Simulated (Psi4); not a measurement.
**Geometry relaxation of GaCl$_{3}$ (part 1 of 2)**

The run: geometry relaxation of GaCl$_{3}$, SMILES [Cl][Ga]([Cl])[Cl]. Method and program: BLYP/pcseg-1, RKS (Psi4 1.11).

The atoms were displaced at random from an optimised geometry.

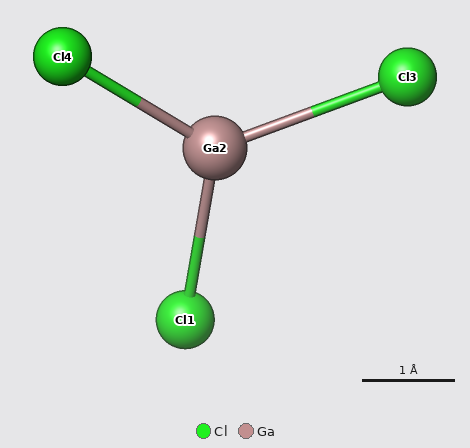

Figure 1. The input geometry (ball-and-stick view, seen at a tilt; atoms are numbered from 1 in the order of the input). Sticks mark near contacts. Bond lengths as drawn: Cl–Ga 2.14 to 2.24 Å.

The input (run.py)
```python
import numpy as np
from ase.calculators.psi4 import Psi4
from ase import Atoms
from ase.optimize import BFGSLineSearch

a = Atoms(['Cl', 'Ga', 'Cl', 'Cl'], positions=[
    [0.871041, 0.425570, 1.946544],
    [-0.016597, 0.055466, 0.013874],
    [-0.129727, -2.076052, -0.672765],
    [-0.711005, 1.711674, -1.146976],
])
calc = Psi4(atoms=a, method='blyp', basis='pcseg-1', memory='1600MB', num_threads=1, charge=0, multiplicity=1, label='cl3ga', reference='rks')
calc.psi4.set_options({'df_basis_scf': 'def2-universal-jkfit'})
a.calc = calc

opt = BFGSLineSearch(a)
done = opt.run(fmax=0.02, steps=60)
print('converged:', done)
for s, p in zip(a.symbols, a.positions):
    print(f'{s:2s} {p[0]:12.6f} {p[1]:12.6f} {p[2]:12.6f}')
```

Command:
```bash
python run.py
```

The program's output
```
gradient() will perform analytic gradient computation.

   => Loading Basis Set <=

    Name: PCSEG-1
    Role: ORBITAL
    Keyword: BASIS

         ---------------------------------------------------------
                                   SCF
                              RKS Reference
                        1 Threads,   1525 MiB Core
         ---------------------------------------------------------

  ==> Geometry <==

    Molecular point group: c1
    Full point group: C1

    Geometry (in Angstrom), charge = 0, multiplicity = 1:

       Center              X                  Y                   Z               Mass
    ------------   -----------------  -----------------  -----------------  -----------------
         CL           0.878451871816     0.398297074448     1.940839748488    34.968852682000
         GA           0.000828374431    -0.000454178174    -0.000175976871    68.925573500000
         CL          -0.150876713342    -2.037071127629    -0.726110026810    34.968852682000
         CL          -0.729207931023     1.639669263881    -1.214382861377    34.968852682000

  Running in c1 symmetry.

  Rotational constants: A =      0.06848  B =      0.06836  C =      0.03421 [cm^-1]
  Rotational constants: A =   2053.02027  B =   2049.29409  C =   1025.57804 [MHz]
  Nuclear repulsion =  508.238599031132424

  Charge       = 0
  Multiplicity = 1
  Electrons    = 82
  Nalpha       = 41
  Nbeta        = 41

  ==> Algorithm <==

  SCF Algorithm Type is DF.
  DIIS enabled.
  MOM disabled.
  Fractional occupation disabled.
  Guess Type is SAD.
  Energy threshold   = 1.00e-08
  Density threshold  = 1.00e-08
  Integral threshold = 1.00e-12

  ==> Primary Basis <==

  Basis Set: PCSEG-1
    Blend: PCSEG-1
    Number of shells: 35
    Number of basis functions: 81
    Number of Cartesian functions: 86
    Spherical Harmonics?: true
    Max angular momentum: 2

  ==> DFT Potential <==

   => LibXC <=

    Version 7.1.2

   => Composite Functional: BLYP <=

    BLYP GGA Exchange-Correlation Functional

    Deriv               =              1
    GGA                 =           TRUE
    Meta                =          FALSE

    Exchange Hybrid     =          FALSE
    MP2 Hybrid          =          FALSE

   => Exchange Functionals <=

    1.0000     XC_GGA_X_B88

   => Correlation Functionals <=

    1.0000     XC_GGA_C_LYP

   => LibXC Density Thresholds  <==

    XC_GGA_C_LYP:  1.00E-14
    XC_GGA_X_B88:  1.00E-15

   => Molecular Quadrature <=

    Radial Scheme          =       TREUTLER
    Pruning Scheme         =           NONE
    Nuclear Scheme         =       TREUTLER

    Blocking Scheme        =         OCTREE
    BS radius alpha        =              1
    Pruning alpha          =              1
    Radial Points          =             75
    Spherical Points       =            302
    Total Points           =          85097
    Total Blocks           =            745
    Max Points             =            255
    Max Functions          =             74
    Weights Tolerance      =       1.00E-15

   => Loading Basis Set <=

    Name: DEF2-UNIVERSAL-JKFIT
    Role: JKFIT
    Keyword: DF_BASIS_SCF

  ==> Integral Setup <==

  DFHelper Memory: AOs need 0.035 GiB; user supplied 0.973 GiB.
  SCF_SUBTYPE=INCORE selected. In-core MEM_DF algorithm will be used.
  Using in-core AOs.

  ==> MemDFJK: Density-Fitted J/K Matrices <==

    J tasked:                   Yes
    K tasked:                    No
    wK tasked:                   No
    Memory [MiB]:               996
    Algorithm:                 Core
    Schwarz Cutoff:           1E-12
    Mask sparsity (%):       4.2676
    Fitting Condition:        1E-10

   => Auxiliary Basis Set <=

  Basis Set: DEF2-UNIVERSAL-JKFIT
    Blend: DEF2-UNIVERSAL-JKFIT
    Number of shells: 174
    Number of basis functions: 650
    Number of Cartesian functions: 836
    Spherical Harmonics?: true
    Max angular momentum: 5

  Cached 100.0% of DFT collocation blocks in 0.145 [GiB].

  Minimum eigenvalue in the overlap matrix is 1.9889529607E-02.
  Reciprocal condition number of the overlap matrix is 5.6166489408E-03.
    Using symmetric orthogonalization.

  ==> Pre-Iterations <==

  SCF Guess: Superposition of Atomic Densities via on-the-fly atomic UHF (no occupation information).

   -------------------------
    Irrep   Nso     Nmo
   -------------------------
     A         81      81
   -------------------------
    Total      81      81
   -------------------------

  ==> Iterations <==

                           Total Energy        Delta E     RMS |[F,P]|

   @DF-RKS iter SAD: -3301.93679096211599   -3.30194e+03   0.00000e+00
   @DF-RKS iter   1: -3304.62498386740026   -2.68819e+00   1.36042e-02 DIIS/ADIIS
   @DF-RKS iter   2: -3302.92957718632806    1.69541e+00   3.44822e-02 DIIS/ADIIS
   @DF-RKS iter   3: -3305.35631745547516   -2.42674e+00   4.07908e-03 DIIS/ADIIS
   @DF-RKS iter   4: -3305.40856188846465   -5.22444e-02   2.63162e-03 DIIS/ADIIS
   @DF-RKS iter   5: -3305.43926604660055   -3.07042e-02   2.34755e-04 DIIS/ADIIS
   @DF-RKS iter   6: -3305.43946883805756   -2.02791e-04   9.81587e-05 DIIS
   @DF-RKS iter   7: -3305.43950686591324   -3.80279e-05   7.31921e-06 DIIS
   @DF-RKS iter   8: -3305.43950715722576   -2.91313e-07   8.31444e-07 DIIS
   @DF-RKS iter   9: -3305.43950715952860   -2.30284e-09   4.68165e-07 DIIS
   @DF-RKS iter  10: -3305.43950716059544   -1.06684e-09   8.90861e-09 DIIS
  Energy and wave function converged.

  ==> Post-Iterations <==

   Electrons on quadrature grid:
      Ntotal   =   82.0000153984 ; deviation = 1.540e-05

    Orbital Energies [Eh]
    ---------------------

    Doubly Occupied:

       1A   -371.026852     2A   -100.730669     3A   -100.730647
       4A   -100.730579     5A    -45.367025     6A    -40.245787
       7A    -40.242518     8A    -40.242516     9A     -9.184505
      10A     -9.184485    11A     -9.184419    12A     -7.019506
      13A     -7.019450    14A     -7.019415    15A     -7.012306
      16A     -7.012300    17A     -7.012217    18A     -7.011170
      19A     -7.011159    20A     -7.011086    21A     -5.338679
      22A     -3.691960    23A     -3.685576    24A     -3.685571
      25A     -0.837093    26A     -0.834769    27A     -0.834743
      28A     -0.827867    29A     -0.827834    30A     -0.757278
      31A     -0.739510    32A     -0.739423    33A     -0.446880
      34A     -0.362874    35A     -0.362792    36A     -0.324491
      37A     -0.303491    38A     -0.303473    39A     -0.302313
      40A     -0.302257    41A     -0.291111

    Virtual:

      42A     -0.129186    43A     -0.092479    44A      0.024617
      45A      0.024841    46A      0.079226    47A      0.149218
      48A      0.149236    49A      0.202476    50A      0.202854
      51A      0.202879    52A      0.207770    53A      0.238495
      54A      0.238528    55A      0.334062    56A      0.334274
      57A      0.340651    58A      0.340779    59A      0.354286
      60A      0.398285    61A      0.405682    62A      0.474695
      63A      0.475131    64A      0.631689    65A      0.636673
      66A      0.636844    67A      0.643877    68A      0.657686
      69A      0.657718    70A      0.661425    71A      0.677385
      72A      0.677445    73A      0.701668    74A      0.706389
      75A      0.794767    76A      0.795029    77A      0.892352
      78A      0.892730    79A      0.939594    80A      0.995741
      81A      0.995815

    Final Occupation by Irrep:
              A
    DOCC [    41 ]
    NA   [    41 ]
    NB   [    41 ]

  @DF-RKS Final Energy: -3305.43950716059544

   => Energetics <=

    Nuclear Repulsion Energy =            508.2385990311324235
    One-Electron Energy =               -5602.5898256902837602
    Two-Electron Energy =                1948.8172635652629197
    DFT Exchange-Correlation Energy =    -159.9055440667067955
    Empirical Dispersion Energy =           0.0000000000000000
    VV10 Nonlocal Energy =                  0.0000000000000000
    Total Energy =                      -3305.4395071605954399

Computation Completed

Properties will be evaluated at   0.000000,   0.000000,   0.000000 [a0]

Properties computed using the SCF density matrix

 Multipole Moments:

 ------------------------------------------------------------------------------------
     Multipole            Electronic (a.u.)      Nuclear  (a.u.)        Total (a.u.)
 ------------------------------------------------------------------------------------

 L = 1.  Multiply by 2.5417464519 to convert [e a0] to [Debye]
 Dipole X            :          0.0059064           -0.0039260            0.0019804
 Dipole Y            :         -0.0035071            0.0021525           -0.0013546
 Dipole Z            :         -0.0008308            0.0008340            0.0000032
 Magnitude           :                                                    0.0023994

 ------------------------------------------------------------------------------------

	total time  =          2 seconds =       0.03 minutes

         ------------------------------------------------------------
                                   SCF GRAD
         ------------------------------------------------------------

  ==> Geometry <==

    Molecular point group: c1
    Full point group: C1

    Geometry (in Angstrom), charge = 0, multiplicity = 1:

       Center              X                  Y                   Z               Mass
    ------------   -----------------  -----------------  -----------------  -----------------
         CL           0.878451871816     0.398297074448     1.940839748488    34.968852682000
         GA           0.000828374431    -0.000454178174    -0.000175976871    68.925573500000
         CL          -0.150876713342    -2.037071127629    -0.726110026810    34.968852682000
         CL          -0.729207931023     1.639669263881    -1.214382861377    34.968852682000

  Nuclear repulsion =  508.238599031132424

  ==> Basis Set <==

  Basis Set: PCSEG-1
    Blend: PCSEG-1
    Number of shells: 35
    Number of basis functions: 81
    Number of Cartesian functions: 86
    Spherical Harmonics?: true
    Max angular momentum: 2

  ==> DFJKGrad: Density-Fitted SCF Gradients <==

    Gradient:                    1
    J tasked:                  Yes
    K tasked:                   No
    wK tasked:                  No
    Integrals threads:           1
    Memory [MiB]:             1144
    Schwarz Cutoff:          1E-12
    Fitting Condition:       1E-10

   => Auxiliary Basis Set <=

  Basis Set: DEF2-UNIVERSAL-JKFIT
    Blend: DEF2-UNIVERSAL-JKFIT
    Number of shells: 174
    Number of basis functions: 650
    Number of Cartesian functions: 836
    Spherical Harmonics?: true
    Max angular momentum: 5

  ==> DFT Potential <==

   => LibXC <=

    Version 7.1.2

   => Composite Functional: BLYP <=

    BLYP GGA Exchange-Correlation Functional

    Deriv               =              1
    GGA                 =           TRUE
    Meta                =          FALSE

    Exchange Hybrid     =          FALSE
    MP2 Hybrid          =          FALSE

   => Exchange Functionals <=

    1.0000     XC_GGA_X_B88

   => Correlation Functionals <=

    1.0000     XC_GGA_C_LYP

   => LibXC Density Thresholds  <==

    XC_GGA_C_LYP:  1.00E-14
    XC_GGA_X_B88:  1.00E-15

   => Molecular Quadrature <=

    Radial Scheme          =       TREUTLER
    Pruning Scheme         =           NONE
    Nuclear Scheme         =       TREUTLER

    Blocking Scheme        =         OCTREE
    BS radius alpha        =              1
    Pruning alpha          =              1
    Radial Points          =             75
    Spherical Points       =            302
    Total Points           =          85097
    Total Blocks           =            745
    Max Points             =            255
    Max Functions          =             74
    Weights Tolerance      =       1.00E-15

  -Total Gradient:
     Atom            X                  Y                   Z
    ------   -----------------  -----------------  -----------------
       1       -0.000167825339    -0.000065362952    -0.000329857108
       2        0.000056526751    -0.000015751118    -0.000034143711
       3       -0.000022933062    -0.000207202578    -0.000032439289
       4       -0.000080962641     0.000046068208    -0.000104857303

	total time  =          0 seconds =       0.00 minutes
```

Cost: the Psi4 run behind this (4 atoms in its input) took 79 s on one thread of Intel Xeon 6975P-C (Granite Rapids). The host was shared, so the time is rough.
